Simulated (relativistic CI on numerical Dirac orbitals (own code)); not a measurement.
# Run report: Ru⁴⁺, relativistic CI calculation

Ru⁴⁺. Computed at this level: Dirac-Coulomb-Breit CI, KLI orbitals optimised for each configuration, model QED (radiative potential, 1s self-energy scaled to tabulated hydrogen-like ionisation energies), valence Slater integrals scaled by 0.7, Kramers-Heisenberg scattering through one core-hole configuration in a parametric crystal field (relativistic CI on numerical Dirac orbitals, in-house).

## Input
```
atom Ru  Z=44  charge=4  electrons=40
nucleus A=102  rms_radius_fm=4.4809
hamiltonian dirac-coulomb  breit=on  qed=on  c_scale=1
orbitals kli  potential=per-configuration
slater_scale 0.7
correlation none
mixing on
configurations
  [Kr] 4d4
  [Ne] 3s2 3p5 3d10 4s2 4p6 4d5
end
rixs M2,3 T=10 core_hole_width=2
crystal_field D4h 10Dq=39600 Ds=1070 Dt=820
```

Hardware: 1 CPU thread, shared host.

The run was one of a batch that the task file lists, launched with:
```bash
python <driver script> task.json out
```

The program writes its results to a structured record and prints no log; tables and figures of this report are taken from that record.

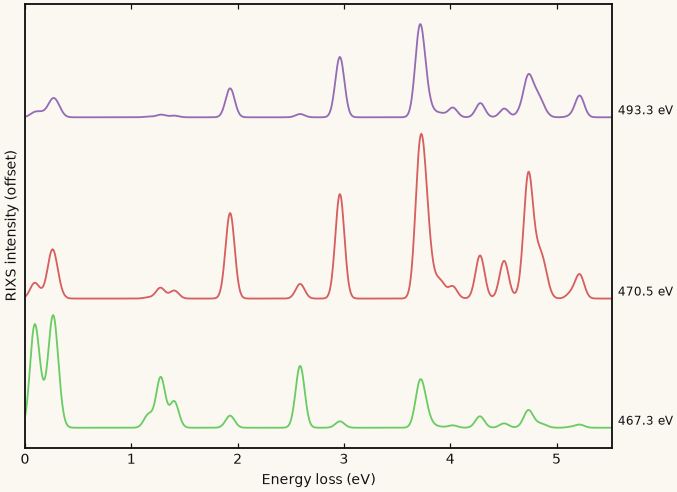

**Figure 1.** Resonant inelastic X-ray scattering at the M₂,₃ edge of Ru⁴⁺ (ruthenium, Z = 44), [Kr] 4d⁴, in a field of D4h symmetry with 10Dq = 39,600, Ds = 1,070, Dt = 820 cm⁻¹, for three incident energies; the elastic line is left out and the lowest final levels are broadened by a Gaussian of 0.1 eV. Computed by the Kramers–Heisenberg formula on Dirac–Coulomb–Breit multiplets, Slater integrals scaled by 0.7, 10 K, core-hole width 2 eV, all polarisations summed. At 467.3 eV the curve peaks at 0.092, 0.26, 1.3, 1.4, 1.9, 2.6, 3.7, 4.3 and 4.7 eV; among the strongest single levels are 0.0885 eV (E, S = 1.0, 82 %), 0.268 eV (E, S = 1.0, 56 %) and 2.59 eV (A₁, S = 0.1, 52 %). At 470.5 eV the curve peaks at 0.092, 0.26, 1.9, 2.6, 3.0, 3.7, 4.3, 4.5, 4.7 and 5.2 eV; among the strongest single levels are 4.73 eV (A₂, S = 1.0, 100 %), 3.71 eV (E, S = 1.0, 66 %) and 2.96 eV (A₁, S = 2.0, 65 %). At 493.3 eV the curve peaks at 0.27, 1.9, 3.0, 3.7, 4.0, 4.3, 4.5, 4.7 and 5.2 eV; among the strongest single levels are 3.71 eV (E, S = 1.0, 51 %), 4.73 eV (A₂, S = 1.0, 32 %) and 2.96 eV (A₁, S = 2.0, 29 %). Percentages refer to the strongest inelastic level of all.

## Key numbers

| quantity | value |
| --- | --- |
| outcome | converged |
| CPU time | 2.6 s |

## Remarks

Caveats: free-ion energies: absolute edge positions are off by a few eV from solids; atomic spin-orbit and Slater integrals without covalency.
